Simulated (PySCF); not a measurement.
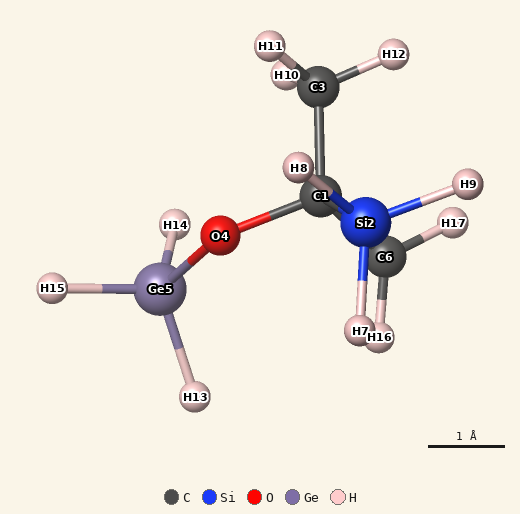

Fig. 1: The starting structure (ball-and-stick view, seen at a tilt; atoms are numbered from 1 in the order of the input). Sticks mark near contacts.

Geometry relaxation, with input and output: C3H11GeOSi

C3H11GeOSi, multiplicity 2, computed with PBE0-D3(BJ)/def2-SVP geometry optimisation, gas phase (PySCF 2.14.0).

### Input file
```
{"job": {"xc": "PBE0", "basis": "def2-SVP", "d3": "d3bj", "grid": 2, "kind": "geom", "shake": 0.01}, "charge": 0, "multiplicity": 2}
C      0.103995    -0.342144    -0.103051
Si    -1.351422    -1.589007    -0.532283
C      1.203942    -1.006883     0.621603
O     -0.588098     0.557011     0.765208
Ge    -0.178274     2.244057     0.888738
C      0.477696     0.293741    -1.356792
H     -2.394350    -0.813454    -1.169279
H     -1.790562    -2.172870     0.718411
H     -0.783473    -2.591295    -1.404795
H      1.966354    -0.261710     0.924855
H      0.845890    -1.485657     1.542975
H      1.699405    -1.749460     0.001078
H     -0.733759     3.058229    -0.267983
H      1.298630     2.402525     0.995011
H     -0.870212     2.611537     2.169389
H     -0.181231     0.994453    -1.834522
H      1.265956    -0.149272    -1.938475
```

The first line tells a small driver script what to run in PySCF; the rest is the geometry in Å.

Run as:
```bash
OMP_NUM_THREADS=1 python <driver script> task.json out
```

### What the program printed
```
step   0  E = -2561.47999804  max force = 0.033012
step   1  E = -2561.48825710  max force = 0.015576
step   2  E = -2561.48917137  max force = 0.005317
step   3  E = -2561.48926201  max force = 0.001091
step   4  E = -2561.48928135  max force = 0.000567
step   5  E = -2561.48928615  max force = 0.000601
step   6  E = -2561.48928887  max force = 0.000282
optimisation converged
```

### Trajectory as extended XYZ (Å, eV, eV/Å), 7 frames, from step=0 to step=6
```
17
Properties=species:S:1:pos:R:3:forces:R:3 step=0 energy=-69701.42101
C     0.1040   -0.3421   -0.1031   -1.6975   0.5517  -0.2584
Si   -1.3514   -1.5890   -0.5323    1.1778   0.9388   0.3668
C     1.2039   -1.0069    0.6216    1.0289  -0.1093   0.8980
O    -0.5881    0.5570    0.7652   -0.4407  -1.3796  -0.0033
Ge   -0.1783    2.2441    0.8887   -0.2503   0.8549   0.0547
C     0.4777    0.2937   -1.3568    0.3268  -0.3158   0.1270
H    -2.3944   -0.8135   -1.1693   -0.6730   0.3395  -0.4182
H    -1.7906   -2.1729    0.7184   -0.3870  -0.4445   0.7127
H    -0.7835   -2.5913   -1.4048    0.1602  -0.8205  -0.6639
H     1.9664   -0.2617    0.9249   -0.0647  -0.1026  -0.0654
H     0.8459   -1.4857    1.5430   -0.0526  -0.0806  -0.0127
H     1.6994   -1.7495    0.0011    0.2228  -0.3704  -0.2204
H    -0.7338    3.0582   -0.2680   -0.1324   0.1825  -0.3370
H     1.2986    2.4025    0.9950    1.0094   0.1634   0.0379
H    -0.8702    2.6115    2.1694   -0.2783   0.2992   0.5555
H    -0.1812    0.9944   -1.8345   -0.4415   0.4543  -0.3034
H     1.2660   -0.1493   -1.9385    0.4922  -0.1610  -0.4699
17
Properties=species:S:1:pos:R:3:forces:R:3 step=1 energy=-69701.64575
C    -0.0347   -0.5207   -0.1631    0.2023   0.0736  -0.1356
Si   -1.3646   -1.8344   -0.6270   -0.2562  -0.0226   0.0643
C     1.1407   -1.1647    0.5612   -0.0065  -0.1657  -0.0256
O    -0.7426    0.3399    0.7098    0.0389   0.8010   0.1430
Ge   -0.2950    2.1097    0.8853   -0.0736  -0.5187  -0.0456
C     0.3511    0.1007   -1.4443   -0.0262   0.1073  -0.0220
H    -2.4880   -1.1334   -1.3127   -0.0181   0.0076  -0.0058
H    -1.8728   -2.4971    0.6131   -0.0024  -0.0174   0.0268
H    -0.8315   -2.8894   -1.5397    0.1056  -0.0105  -0.0294
H     1.8842   -0.4031    0.8346    0.0765   0.0876   0.0277
H     0.7961   -1.6553    1.4816    0.0007  -0.0142   0.0351
H     1.6377   -1.9159   -0.0724    0.0153   0.0048   0.0162
H    -0.8501    2.9150   -0.3200    0.0742  -0.1167   0.1683
H     1.2497    2.2710    0.9851   -0.2565  -0.0485  -0.0194
H    -0.9929    2.5341    2.2009    0.0969  -0.1120  -0.2169
H    -0.3199    0.8213   -1.9241    0.0272  -0.0581   0.0166
H     1.1699   -0.3130   -2.0376    0.0018   0.0024   0.0024
17
Properties=species:S:1:pos:R:3:forces:R:3 step=2 energy=-69701.67063
C    -0.0358   -0.5101   -0.1674    0.0927  -0.0805  -0.1297
Si   -1.3764   -1.8293   -0.6195   -0.0629  -0.0121   0.0341
C     1.1416   -1.1546    0.5611   -0.0077  -0.0182   0.0065
O    -0.7503    0.3515    0.7025    0.0143   0.2734   0.0498
Ge   -0.2889    2.0898    0.8802   -0.0471  -0.2350   0.0020
C     0.3485    0.1129   -1.4490   -0.0103   0.0246   0.0451
H    -2.5046   -1.1383   -1.3099    0.0063  -0.0007   0.0051
H    -1.8779   -2.4926    0.6250    0.0088   0.0047  -0.0046
H    -0.8154   -2.8780   -1.5281    0.0282   0.0040  -0.0002
H     1.8855   -0.3876    0.8332   -0.0026  -0.0047   0.0011
H     0.7981   -1.6422    1.4848    0.0000   0.0052   0.0001
H     1.6428   -1.9070   -0.0674   -0.0041   0.0112  -0.0027
H    -0.8165    2.8973   -0.3180   -0.0009   0.0238  -0.0130
H     1.2414    2.2245    0.9992   -0.0012   0.0022  -0.0049
H    -0.9957    2.5018    2.1763   -0.0112   0.0148   0.0178
H    -0.3287    0.8237   -1.9306   -0.0035  -0.0130  -0.0117
H     1.1697   -0.2972   -2.0416    0.0010   0.0003   0.0052
17
Properties=species:S:1:pos:R:3:forces:R:3 step=3 energy=-69701.67310
C    -0.0376   -0.5066   -0.1763    0.0161  -0.0561  -0.0556
Si   -1.3785   -1.8316   -0.6156   -0.0051  -0.0005   0.0184
C     1.1388   -1.1485    0.5562   -0.0084   0.0082   0.0063
O    -0.7548    0.3596    0.6919   -0.0047   0.0399  -0.0087
Ge   -0.2868    2.0842    0.8874   -0.0223  -0.0412   0.0154
C     0.3459    0.1133   -1.4585    0.0054   0.0142   0.0262
H    -2.5096   -1.1500   -1.3096    0.0022  -0.0025   0.0009
H    -1.8732   -2.4885    0.6345    0.0053   0.0027  -0.0034
H    -0.8048   -2.8807   -1.5169    0.0024   0.0038   0.0044
H     1.8828   -0.3806    0.8263   -0.0027  -0.0082  -0.0002
H     0.7944   -1.6321    1.4817    0.0002   0.0011  -0.0030
H     1.6403   -1.9025   -0.0695   -0.0010   0.0025  -0.0038
H    -0.7913    2.9093   -0.3100   -0.0003   0.0154  -0.0090
H     1.2417    2.2065    1.0255    0.0231   0.0102   0.0002
H    -1.0066    2.4937    2.1780   -0.0048   0.0139   0.0108
H    -0.3337    0.8159   -1.9484   -0.0105  -0.0042   0.0005
H     1.1704   -0.2968   -2.0462    0.0050   0.0007   0.0006
17
Properties=species:S:1:pos:R:3:forces:R:3 step=4 energy=-69701.67362
C    -0.0391   -0.5061   -0.1835    0.0034  -0.0292  -0.0031
Si   -1.3782   -1.8351   -0.6138    0.0084   0.0046   0.0107
C     1.1364   -1.1453    0.5524   -0.0041   0.0058   0.0031
O    -0.7583    0.3634    0.6823   -0.0133  -0.0242  -0.0205
Ge   -0.2850    2.0824    0.8929    0.0053   0.0235   0.0105
C     0.3448    0.1140   -1.4646   -0.0106   0.0140   0.0105
H    -2.5120   -1.1611   -1.3104   -0.0008  -0.0021  -0.0016
H    -1.8680   -2.4863    0.6407    0.0022   0.0009  -0.0004
H    -0.7991   -2.8862   -1.5091   -0.0040  -0.0003   0.0015
H     1.8801   -0.3773    0.8221   -0.0004  -0.0030  -0.0002
H     0.7906   -1.6270    1.4783    0.0014  -0.0023  -0.0008
H     1.6386   -1.9001   -0.0717    0.0012  -0.0013  -0.0015
H    -0.7703    2.9204   -0.3046    0.0004   0.0018  -0.0020
H     1.2437    2.1989    1.0479    0.0065   0.0044   0.0010
H    -1.0160    2.4924    2.1779   -0.0001   0.0014   0.0018
H    -0.3424    0.8095   -1.9543    0.0043   0.0024  -0.0110
H     1.1718   -0.2921   -2.0518    0.0003   0.0035   0.0020
17
Properties=species:S:1:pos:R:3:forces:R:3 step=5 energy=-69701.67375
C    -0.0411   -0.5060   -0.1891   -0.0220   0.0161   0.0127
Si   -1.3780   -1.8386   -0.6118    0.0057   0.0049   0.0033
C     1.1344   -1.1424    0.5487    0.0046   0.0032  -0.0072
O    -0.7623    0.3651    0.6746   -0.0169  -0.0288  -0.0061
Ge   -0.2837    2.0812    0.8976    0.0147   0.0309   0.0025
C     0.3422    0.1159   -1.4693    0.0226  -0.0065  -0.0141
H    -2.5150   -1.1714   -1.3096   -0.0012  -0.0012  -0.0019
H    -1.8627   -2.4851    0.6468    0.0005   0.0000   0.0015
H    -0.7974   -2.8923   -1.5029   -0.0039  -0.0027  -0.0011
H     1.8774   -0.3739    0.8182    0.0014   0.0009   0.0003
H     0.7889   -1.6239    1.4748   -0.0010  -0.0018  -0.0009
H     1.6378   -1.8972   -0.0745    0.0015  -0.0015   0.0008
H    -0.7538    2.9282   -0.3003    0.0003  -0.0060   0.0016
H     1.2445    2.1931    1.0671   -0.0056  -0.0012   0.0007
H    -1.0244    2.4903    2.1777    0.0016  -0.0056  -0.0022
H    -0.3429    0.8092   -1.9653   -0.0070  -0.0031   0.0139
H     1.1735   -0.2875   -2.0522    0.0047   0.0021  -0.0038
17
Properties=species:S:1:pos:R:3:forces:R:3 step=6 energy=-69701.67383
C    -0.0417   -0.5057   -0.1910   -0.0030   0.0093   0.0096
Si   -1.3776   -1.8396   -0.6116    0.0008   0.0016   0.0015
C     1.1342   -1.1409    0.5475    0.0038  -0.0010  -0.0028
O    -0.7645    0.3651    0.6716   -0.0088  -0.0124  -0.0045
Ge   -0.2831    2.0807    0.8991    0.0084   0.0145  -0.0005
C     0.3427    0.1165   -1.4709    0.0011  -0.0022  -0.0054
H    -2.5155   -1.1747   -1.3102   -0.0003  -0.0003  -0.0011
H    -1.8611   -2.4838    0.6486    0.0003   0.0003   0.0010
H    -0.7978   -2.8952   -1.5010   -0.0015  -0.0018  -0.0014
H     1.8765   -0.3718    0.8173    0.0008   0.0011   0.0006
H     0.7885   -1.6228    1.4734    0.0004  -0.0013   0.0005
H     1.6385   -1.8955   -0.0752    0.0001   0.0002   0.0007
H    -0.7472    2.9297   -0.2997    0.0001  -0.0046   0.0016
H     1.2445    2.1902    1.0748   -0.0049  -0.0021   0.0003
H    -1.0282    2.4885    2.1769    0.0010  -0.0041  -0.0014
H    -0.3459    0.8079   -1.9645    0.0012   0.0011   0.0007
H     1.1751   -0.2840   -2.0544    0.0005   0.0018   0.0008
```

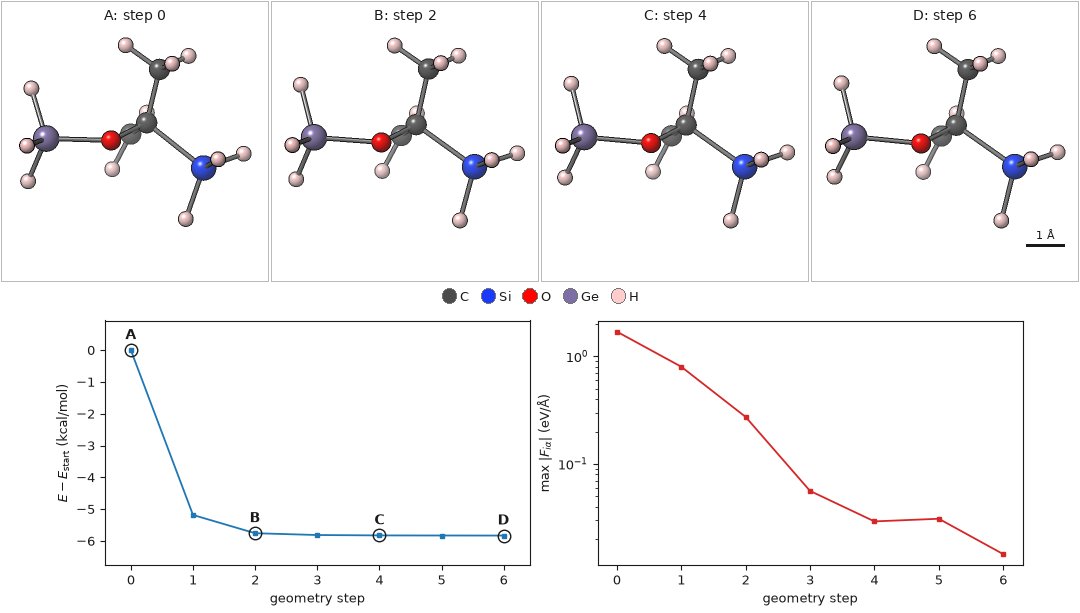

Fig. 2: Frames of the relaxation (ball-and-stick view, seen on its broad side) above the curves, on which the letters mark them (steps are counted from 0).

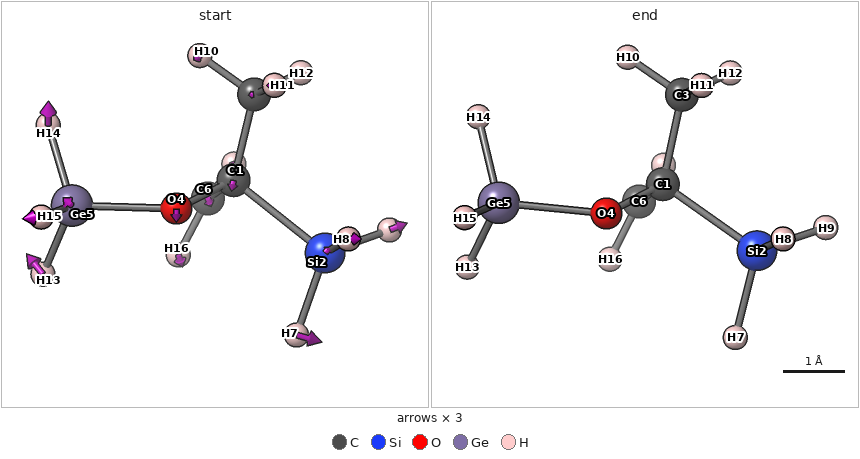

Fig. 3: Before (left) and after (right) the relaxation, at one scale (ball-and-stick view, seen on its broad side). The pink arrows give the displacements, magnified 3 times. Over 6 geometry steps the energy falls by 5.83 kcal/mol. Largest force component: 1.7 eV/Å at the start, 0.015 eV/Å at the end. The largest moves after the best rigid fit, 0.16 Å, are those of H13 and H14. Largest moves by element: H 0.16 Å, Ge 0.08 Å, O 0.08 Å, C 0.07 Å, Si 0.05 Å. Distances before and after: O4–Ge5 1.741 → 1.796 Å, Ge5–H14 1.489 → 1.542 Å, C1–C3 1.475 → 1.527 Å, Si2–H8 1.448 → 1.496 Å. Among the angles that change: C1–Si2–H9 106.3° → 110.4°, H7–Si2–H9 112.9° → 109.4°, C1–Si2–H8 107.0° → 109.7°. (Atoms are counted from 1 in the order of the input.)

### Summary

| quantity | value |
| --- | --- |
| outcome | converged |
| total energy | −2561.489289 hartree |
| ⟨S²⟩ | 0.755 |
| dipole moment | 1.42 D |
| point group | C1 |
| hardware | 1 CPU thread, shared host |
| wall time | 2.4 min |
| peak memory | 0.92 GiB |

Hardware: one thread of Intel Xeon 6975P-C. The machine was shared with other jobs.
